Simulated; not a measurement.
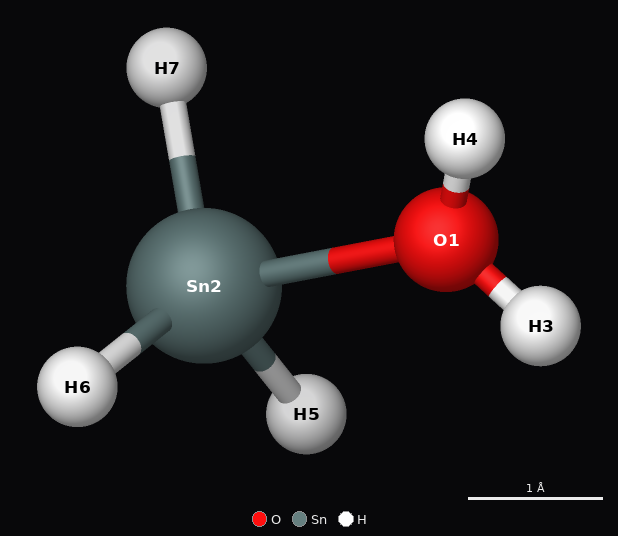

Orthographic view with a scale bar. The species has charge +1 and is a spin singlet. The computed structure is the end point of a PBE0-D4/def2-TZVP optimisation. No frequency run is at hand to confirm it as a minimum.

Give an XYZ file in the frame of the picture: x to the right, y up, z towards the viewer, origin at the mean of the atomic positions.

```xyz
7
H5OSn
O    0.98   0.19   0.63
Sn  -0.83  -0.15  -0.58
H    1.68  -0.45   0.77
H    1.12   0.95   1.22
H   -0.07  -1.11  -1.73
H   -1.78  -0.91   0.60
H   -1.11   1.48  -0.91
```

Time and hardware: a run of the PBE0-D4/def2-TZVP relaxation behind this (7 atoms in its input) took 7.5 s (wall time) on 2 threads of Intel Xeon 6975P-C. The host was shared, and the program was a development build.
